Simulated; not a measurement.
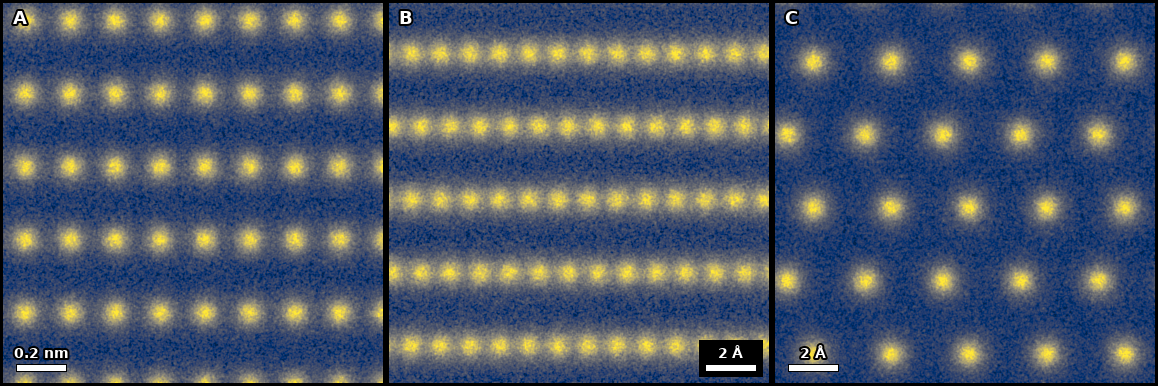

Three views of Nd (P6_3/mmc, No. 194) along different zone axes. Simulated as the projected potential of neutral atoms (B = 0.5 Å²) blurred by a 0.52 Å probe, the thin-sample limit of integrated differential phase contrast. The display is stretched by a gamma of 0.65; percentages refer to the linear signal. Shot noise was added. Structure: the end point of a relaxation at fixed volume with DFT r2SCAN, scalar-relativistic, plane waves, PAW; the starting structure was generated, so it need not be a known form of this composition.

```cif
data_structure
_symmetry_space_group_name_H-M 'P 1'
_symmetry_Int_Tables_number 1
_cell_length_a 3.7145
_cell_length_b 3.7145
_cell_length_c 6.0431
_cell_angle_alpha 90.000
_cell_angle_beta 90.000
_cell_angle_gamma 120.000
_cell_volume 72.21
loop_
_atom_site_label
_atom_site_type_symbol
_atom_site_fract_x
_atom_site_fract_y
_atom_site_fract_z
_atom_site_occupancy
Nd1 Nd 0.33333 0.66667 0.75000 1
Nd2 Nd 0.66667 0.33333 0.25000 1
```

Match the panels to the zone axes [100], [210] and [310].

Answer. A is [210]: projected cell 1.86 × 3.02 Å, 90°, plane group p2mm. B is [310]: projected cell 1.22 × 6.04 Å, 90°, plane group p2mg. C is [100]: projected cell 3.22 × 6.04 Å, 90°, plane group p2mg.

Run time: the r2SCAN fixed-volume relaxation behind this (2 atoms in its input) needed 2.8 min (wall time) on 2 threads (processor not recorded). The program was a development build.
